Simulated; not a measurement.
# ClGeH3: the cost of one run

The runs use an electronic-structure code, Gaussian basis; PBE0-D4/def2-TZVP structures, single points in def2-TZVPP, no counterpoise correction.

Levels: SPW92, PBE-D4, BLYP-D4, r2SCAN-D4, B97M-V, PBE0-D4, B3LYP-D4, r2SCAN0-D4, BHLYP-D4, CAM-B3LYP-D4, wB97X-V, wB97M-V, B2PLYP, PBE-QIDH, RPA on PBE, Hartree-Fock, MP2, CCSD, CCSD(T).

Cores are frozen in the correlated methods. Filled d shells of the heavier atoms are correlated. B3LYP uses VWN-RPA correlation. B2PLYP carries no dispersion term here.

94 further runs of the same task are left out: 94 set aside as unsound or not needed.

### Step 1. Where the work starts

The complex: 7 atoms, charge 0, spin multiplicity 1.

Atoms are counted from 1 here; the program's logs count them from 0.

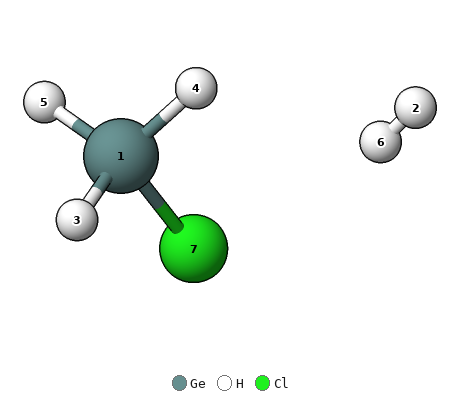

Start geometry, drawn with germanium teal, hydrogen white, chlorine green; atoms are numbered from 1 in the order of the file.

As a file:

```
Ge   -0.3377    0.7828   -0.8303
H     0.4127   -1.7077    2.4726
H    -1.4112    0.5134   -1.8893
H    -0.8817    0.6052    0.5902
H     0.3175    2.1540   -1.0222
H     0.6947   -1.6491    1.7833
Cl    1.2057   -0.6985   -1.1044
```

Its parts: GeH₃Cl holds atoms 1, 3, 4, 5, 7; H₂ holds atoms 2, 6. Each part counts its atoms afresh in its own runs.

### Step 2. Relaxing GeH₃Cl alone

The input, relax-a/in.yaml:

```yaml
crystal:
  periodic: [false, false, false]
  atoms:
    - {symbol: Ge, position_ang: [-0.337684, 0.782759, -0.830309]}
    - {symbol: H, position_ang: [-1.411198, 0.513385, -1.889286]}
    - {symbol: H, position_ang: [-0.881666, 0.605160, 0.590191]}
    - {symbol: H, position_ang: [0.317457, 2.154038, -1.022151]}
    - {symbol: Cl, position_ang: [1.205691, -0.698538, -1.104368]}
basis:
  gaussian: {orbitals: def2-TZVP}
hamiltonian: {xc: pbe0, dispersion: d4}
relax: {f_tol: 0.005, max_steps: 200}
```

Run with:

```console
> dft run in.yaml --threads 2 --pin off --events-out ev --progress --plain --max-ram 4352MiB
```

**Question.** How long does this run take on 2 threads of Arm Neoverse V2, shared host?

About 3.9 s.
